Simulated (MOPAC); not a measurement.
# CH3O2Sb (SMILES [OH][Sb]1[CH2][O]1) at PM6-D3H4 (COSMO water)

Aim: the energy difference between two shapes of CH3O2Sb at PM6-D3H4 (COSMO water), from 2 runs. Input form: an ASE script.

Program for the calculation: MOPAC 23.2.5.

8 further runs of the same task are left out: 2 that didn't finish, 6 set aside as unsound or not needed.

## (1) The structure to begin with

CH3O2Sb: 7 atoms, total charge 0, spin state singlet. SMILES: `[OH][Sb]1[CH2][O]1`. Geometry: a GFN2-xTB relaxation, a rough one for these elements and not checked as a minimum. This is one conformer, not always the lowest.

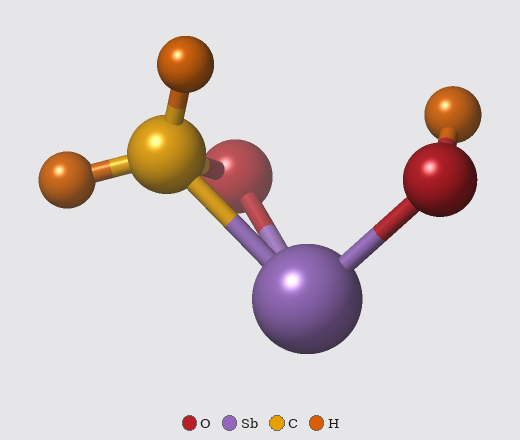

The structure, seen from a chosen angle (oxygen red, antimony purple, carbon amber, hydrogen orange).

## (2) Energy and forces at PM6-D3H4 (COSMO water)

Contents of run.py:

```python
from ase.calculators.mopac import MOPAC
from ase import Atoms

molecule = Atoms(
    ['O', 'Sb', 'C', 'O', 'H', 'H', 'H'],
    positions=[
        [-1.404190, 0.957600, -1.029620],
        [-0.382440, -0.721370, -1.215630],
        [0.933070, -0.257330, 0.394940],
        [-0.194010, -0.971980, 0.759580],
        [-1.776950, 1.019870, -0.149480],
        [0.958620, 0.770280, 0.737640],
        [1.865890, -0.797070, 0.502560],
    ],
)
pm = MOPAC(label="job", method="PM6-D3H4", task="1SCF GRADIENTS EPS=78.4 DISP PRECISE THREADS=1 AUX(PRECISION=6)", relscf=0.01)
molecule.calc = pm
epot = molecule.get_potential_energy()
print("E =", round(epot, 6), "eV")
print("forces (eV/A):")
for sym, f in zip(molecule.get_chemical_symbols(), molecule.get_forces()):
    print(f"{sym:2s} {f[0]:10.5f} {f[1]:10.5f} {f[2]:10.5f}")
print("dipole (e A):", molecule.get_dipole_moment().round(4))
```

Launch:

```
export ASE_MOPAC_COMMAND="mopac PREFIX.mop > /dev/null 2>&1"
python run.py
```

Standard output:

```text
E = -0.872037 eV
forces (eV/A):
O    -0.92657    0.74873    0.48752
Sb    0.81922   -1.80867   -3.74644
C     1.43552    0.97654   -1.62694
O    -1.51892   -1.40965    3.29165
H    -0.67295    1.23879    0.25409
H     0.20510    0.55153    0.78165
H     0.65860   -0.29727    0.55848
dipole (e A): [ 0.2149 -0.2053 -0.5544]
```

The calculator wrote job.mop:

```
PM6-D3H4 1SCF GRADIENTS EPS=78.4 DISP PRECISE THREADS=1 AUX(PRECISION=6) RELSCF=0.01 
Title: ASE calculation

 O  -1.40419 1 0.9576 1 -1.02962 1
 Sb -0.38244 1 -0.72137 1 -1.21563 1
 C  0.93307 1 -0.25733 1 0.39494 1
 O  -0.19401 1 -0.97198 1 0.75958 1
 H  -1.77695 1 1.01987 1 -0.14948 1
 H  0.95862 1 0.77028 1 0.73764 1
 H  1.86589 1 -0.79707 1 0.50256 1
```

It took 0.14 s on 1 thread of Arm Neoverse V2, shared host.

## (3) The distorted shape

Contents of mopac_ase.py:

```python
from ase.calculators.mopac import MOPAC
from ase import Atoms

mol = Atoms(
    ['O', 'Sb', 'C', 'O', 'H', 'H', 'H'],
    positions=[
        [-1.423967, 0.893970, -1.076912],
        [-0.391681, -0.742261, -1.186926],
        [0.828476, -0.347841, 0.485960],
        [-0.157464, -1.012314, 0.879671],
        [-1.811309, 1.054277, -0.169110],
        [0.900280, 0.745927, 0.689899],
        [1.901251, -0.842728, 0.504961],
    ],
)
calc = MOPAC(label="job", method="PM6-D3H4", task="1SCF GRADIENTS EPS=78.4 PRECISE DISP AUX(PRECISION=9) THREADS=1", relscf=0.01)
mol.calc = calc
energy = mol.get_potential_energy()
print(f"heat of formation: {energy:.6f} eV")
print("forces (eV/A):")
for sym, f in zip(mol.get_chemical_symbols(), mol.get_forces()):
    print(f"{sym:2s} {f[0]:10.5f} {f[1]:10.5f} {f[2]:10.5f}")
homo, lumo = calc.get_homo_lumo_levels()
print(f"HOMO {homo:.3f} eV, LUMO {lumo:.3f} eV, gap {lumo - homo:.3f} eV")
print("heat of formation (kcal/mol): %.4f" % (calc.get_final_heat_of_formation() / 0.0433641153))
```

Launch:

```
export ASE_MOPAC_COMMAND="mopac PREFIX.mop > /dev/null 2>&1"
python mopac_ase.py
```

Standard output:

```text
heat of formation: -0.188190 eV
forces (eV/A):
O    -1.60980    1.61913    1.34099
Sb    0.70305   -2.98701   -3.16638
C     8.29469    4.18206   -3.17777
O    -6.15528   -4.29248    4.05725
H    -0.30456    0.95384   -0.61588
H     0.19327    0.10427    0.98764
H    -1.12137    0.42019    0.57416
HOMO -9.179 eV, LUMO -0.423 eV, gap 8.756 eV
heat of formation (kcal/mol): -4.3398
```

The calculator wrote job.mop:

```
PM6-D3H4 1SCF GRADIENTS EPS=78.4 PRECISE DISP AUX(PRECISION=9) THREADS=1 RELSCF=0.01 
Title: ASE calculation

 O  -1.423967 1 0.89397 1 -1.076912 1
 Sb -0.391681 1 -0.742261 1 -1.186926 1
 C  0.828476 1 -0.347841 1 0.48596 1
 O  -0.157464 1 -1.012314 1 0.879671 1
 H  -1.811309 1 1.054277 1 -0.16911 1
 H  0.90028 1 0.745927 1 0.689899 1
 H  1.901251 1 -0.842728 1 0.504961 1
```

It took 0.14 s on 1 thread of Arm Neoverse V2, shared host.

## (4) Summary of results

At PM6-D3H4 (COSMO water):

```
                                                  quantity           value
                                 first shape: total energy    -31.96219 Eh
                                first shape: dipole moment          3.02 D
                                  first shape: HOMO energy        -9.78 eV
                                  first shape: LUMO energy        -0.36 eV
                                first shape: HOMO–LUMO gap         9.42 eV
                            first shape: dispersion energy    -1.23 kJ/mol
    first shape: heat of formation at this unrelaxed shape  -20.1 kcal/mol
                     first shape: largest force on an atom      4.240 eV/Å
                             distorted shape: total energy    -31.93647 Eh
                            distorted shape: dipole moment          2.65 D
                              distorted shape: HOMO energy        -9.18 eV
                              distorted shape: LUMO energy        -0.42 eV
                            distorted shape: HOMO–LUMO gap         8.76 eV
                        distorted shape: dispersion energy    -1.38 kJ/mol
distorted shape: heat of formation at this unrelaxed shape   -4.3 kcal/mol
                 distorted shape: largest force on an atom      9.818 eV/Å
                    energy change with the atoms displaced        0.684 eV
```

What this shows: With the atoms displaced the energy rises by 0.68 eV (15.8 kcal/mol). The first shape isn't relaxed at this level, so the change isn't measured from a minimum. The largest force (first shape) is 4.24 eV/Å: the shape isn't a stationary point for this species at this level.
